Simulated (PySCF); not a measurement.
Run report: C2H3FOSi, geometry relaxation

The run: geometry relaxation of C2H3FOSi. Method and program: HF/ANO-RCC-VDZP, RHF, sfX2C (PySCF 2.14.0).

The run did not end well. The geometry comes from this level: PBE0-D4/def2-TZVP symmetrised.

Figures and captions count atoms from 1; PySCF's output counts them from 0.

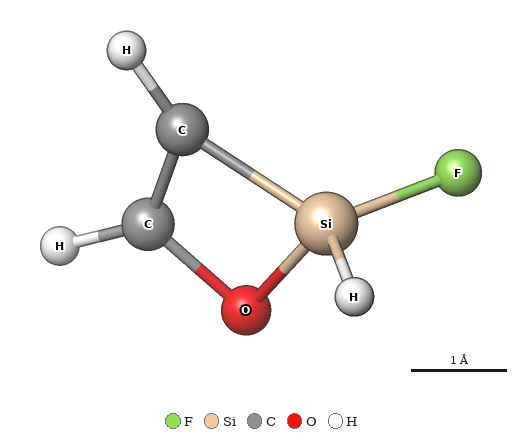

The structure as given in the input (ball-and-stick view, seen at a tilt).

**Input file (job.py)**
```python
# F[SiH]1C=CO1
import numpy
from pyscf import gto, symm
from pyscf.hessian import thermo
from pyscf.geomopt.geometric_solver import kernel as optimise

system = gto.M(
    atom='''
F     -2.172845     1.858411     1.864211
Si     0.075173     1.135591     0.023429
C      2.368356    -1.274565     0.881931
C      1.307275    -2.515927    -1.062219
O     -0.727015    -1.191606    -2.039396
H      0.840323     3.488867    -1.258372
H      3.993898    -1.793673     1.987421
H      1.767612    -4.283765    -1.999523
''',
    unit='bohr',
    verbose=3,
    max_memory=1860,
    basis='ano-rcc-vdzp',
)

mf = system.RHF()
mf = mf.x2c()
mf.conv_tol = 1e-10
converged, mol_eq = optimise(mf, maxsteps=60, convergence_set='GAU_TIGHT')
print('converged:', converged)
print(mol_eq.tostring())

mf.reset(mol_eq)
system = mol_eq
mf.kernel()
if not mf.converged:
    mf = mf.newton().run(mf.mo_coeff, mf.mo_occ)
e_tot = mf.e_tot
print('E(%s) = %.9f' % ('HF', e_tot))
hess = mf.Hessian().kernel()
modes = thermo.harmonic_analysis(system, hess)
print('frequencies (1/cm)', numpy.round(modes['freq_wavenumber'], 1))
symm.geom.TOLERANCE = 1e-3  # for the symmetry number
th = thermo.thermo(mf, modes['freq_au'], 298.15, 101325)
thermo.dump_thermo(system, th)
```

Hardware: 1 thread of Arm Neoverse V1, 24 GiB of memory available, shared host.

Launched with:
```bash
OMP_NUM_THREADS=1 python job.py
```

**The program's output**
```
#|     Arguments passed to driver run_optimizer():      |#
convergence_set           GAU_TIGHT
customengine              <pyscf.geomopt.geometric_solver.PySCFEngine object>
maxiter                   60
----------------------------------------------------------
Custom engine selected.
Bonds will be generated from interatomic distances less than 1.20 times sum of covalent radii
24 internal coordinates being used (instead of 24 Cartesians)
Internal coordinate system (atoms numbered from 1):
Distance 1-2
Distance 2-3
Distance 2-4
Distance 2-5
Distance 2-6
Distance 3-4
Distance 3-7
Distance 4-5
Distance 4-8
Angle 1-2-3
Angle 1-2-5
Angle 1-2-6
Angle 3-2-5
Angle 3-2-6
Angle 4-2-5
Angle 4-2-6
Angle 5-2-6
Angle 2-3-7
Angle 4-3-7
Angle 3-4-8
Angle 5-4-8
Angle 2-5-4
LinearAngleX 2-4-8
LinearAngleY 2-4-8
Out-of-Plane 2-1-4-6
Out-of-Plane 2-3-4-5
Out-of-Plane 3-2-4-7
Out-of-Plane 4-2-3-5
Out-of-Plane 4-2-3-8
Out-of-Plane 4-2-5-8
Out-of-Plane 4-3-5-8
Dihedral 1-2-3-4
Dihedral 1-2-3-7
Dihedral 4-2-3-7
Dihedral 5-2-3-4
Dihedral 5-2-3-7
Dihedral 6-2-3-4
Dihedral 6-2-3-7
Dihedral 1-2-4-3
Dihedral 1-2-4-5
Dihedral 3-2-4-5
Dihedral 5-2-4-3
Dihedral 6-2-4-3
Dihedral 6-2-4-5
Dihedral 1-2-5-4
Dihedral 3-2-5-4
Dihedral 6-2-5-4
Dihedral 2-3-4-5
Dihedral 2-3-4-8
Dihedral 7-3-4-2
Dihedral 7-3-4-5
Dihedral 7-3-4-8
Dihedral 3-4-5-2
Dihedral 8-4-5-2
Translation-X 1-8
Translation-Y 1-8
Translation-Z 1-8
Rotation-A 1-8
Rotation-B 1-8
Rotation-C 1-8
<class 'geometric.internal.Distance'> : 9
<class 'geometric.internal.Angle'> : 13
<class 'geometric.internal.LinearAngle'> : 2
<class 'geometric.internal.OutOfPlane'> : 7
<class 'geometric.internal.Dihedral'> : 23
<class 'geometric.internal.TranslationX'> : 1
<class 'geometric.internal.TranslationY'> : 1
<class 'geometric.internal.TranslationZ'> : 1
<class 'geometric.internal.RotationA'> : 1
<class 'geometric.internal.RotationB'> : 1
<class 'geometric.internal.RotationC'> : 1
> ===== Optimization Info: ====
> Job type: Energy minimization
> Maximum number of optimization cycles: 60
> Initial / maximum trust radius (Angstrom): 0.100 / 0.300
> Convergence Criteria:
> Will converge when all 5 criteria are reached:
>  |Delta-E| < 1.00e-06
>  RMS-Grad  < 1.00e-05
>  Max-Grad  < 1.50e-05
>  RMS-Disp  < 4.00e-05
>  Max-Disp  < 6.00e-05
> === End Optimization Info ===

Geometry optimization cycle 1
Cartesian coordinates (Angstrom)
 Atom        New coordinates             dX        dY        dZ
   F  -1.149820   0.983429   0.986498    0.000000  0.000000  0.000000
  Si   0.039780   0.600929   0.012398    0.000000 -0.000000 -0.000000
   C   1.253280  -0.674471   0.466698    0.000000  0.000000  0.000000
   C   0.691780  -1.331371  -0.562102    0.000000  0.000000  0.000000
   O  -0.384720  -0.630571  -1.079202    0.000000  0.000000  0.000000
   H   0.444680   1.846229  -0.665902    0.000000  0.000000  0.000000
   H   2.113480  -0.949171   1.051698    0.000000  0.000000  0.000000
   H   0.935380  -2.266871  -1.058102   -0.000000  0.000000  0.000000
converged SCF energy = -541.634578214298
--------------- sfX2C1eRHF_Scanner gradients ---------------
         x                y                z
0 F     0.0047598622    -0.0017611240    -0.0040058263
1 Si    -0.0024854317    -0.0087322507     0.0063800263
2 C     0.0044136667     0.0075242147     0.0111617144
3 C    -0.0036326972     0.0060343782    -0.0004166117
4 O    -0.0123699791     0.0016987749    -0.0094983180
5 H     0.0018145461     0.0039831092    -0.0029350890
6 H     0.0055757430    -0.0014218262     0.0037926729
7 H     0.0019242900    -0.0073252761    -0.0044785687
----------------------------------------------
cycle 1: E = -541.634578214  dE = -541.635  norm(grad) = 0.0285343
Step    0 : Gradient = 1.009e-02/1.569e-02 (rms/max) Energy = -541.6345782143
Hessian Eigenvalues: 2.34186e-02 2.79813e-02 4.44730e-02 ... 4.23524e-01 5.06717e-01 5.43517e-01

Geometry optimization cycle 2
Cartesian coordinates (Angstrom)
 Atom        New coordinates             dX        dY        dZ
   F  -1.154639   0.991063   0.990354   -0.004819  0.007634  0.003856
  Si   0.041922   0.612289   0.013078    0.002142  0.011360  0.000680
   C   1.242658  -0.675176   0.449277   -0.010622 -0.000706 -0.017421
   C   0.700805  -1.345504  -0.562645    0.009025 -0.014132 -0.000543
   O  -0.361768  -0.630190  -1.066358    0.022952  0.000381  0.012844
   H   0.441059   1.846671  -0.655434   -0.003621  0.000442  0.010468
   H   2.093737  -0.947838   1.030286   -0.019743  0.001332 -0.021412
   H   0.940065  -2.273182  -1.046573    0.004685 -0.006311  0.011529
converged SCF energy = -541.635276328456
```

**Outcome**

```csv
quantity,value
outcome,stopped at the time limit
basis functions,89
wall time,5.2 min
peak memory,0.34 GiB
```

**Diagnosis**

The run was cut off by its time limit, so the output is incomplete.
